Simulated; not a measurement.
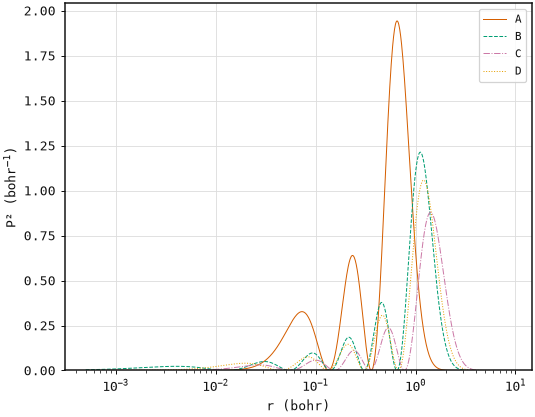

The mendelevium ion Md³⁺; electrons: [Rn] 5f12 (open shells shared over both j by 2j + 1). The calculation used the in-house radial solver at this level: Dirac Kohn-Sham, PBE, spin-unpolarised, spherical densities, finite nucleus.

The plot shows the radial probability densities P² (large components) of 6s, 6p3/2, 6p1/2 and 5d3/2.

**Which curve belongs to which orbital?**

A is 5d3/2; B is 6s; C is 6p3/2; D is 6p1/2. 5d3/2: outer maximum at 0.654 bohr, ⟨r⟩ = 0.713 bohr, 2 nodes, eigenvalue −181.2 eV; 6s: outer maximum at 1.12 bohr, ⟨r⟩ = 1.22 bohr, 5 nodes, eigenvalue −91.1 eV; 6p1/2: outer maximum at 1.20 bohr, ⟨r⟩ = 1.35 bohr, 4 nodes, eigenvalue −66.7 eV; 6p3/2: outer maximum at 1.42 bohr, ⟨r⟩ = 1.60 bohr, 4 nodes, eigenvalue −50.0 eV.

Cost: the run behind this took 0.45 s of wall time on one thread (processor not recorded).
